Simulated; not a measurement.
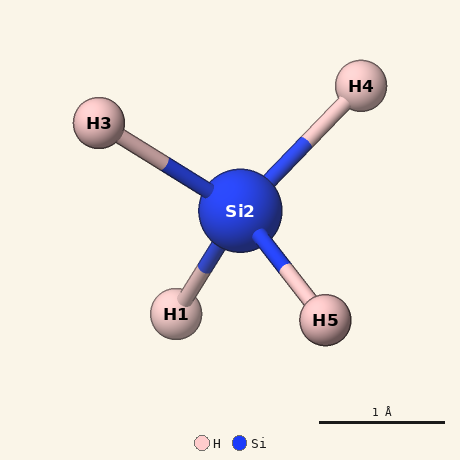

Atoms carry their numbers in the input. Computed geometry: PBE0-D4/def2-TZVP optimisation.

List the bonds and their lengths.

```
  bond  length (Å)
H1–Si2       1.485
Si2–H3       1.485
Si2–H4       1.485
Si2–H5       1.485
```

The PBE0-D4/def2-TZVP relaxation behind this (5 atoms in its input) took 1 s on 4 threads (processor not recorded). The program was a development build.
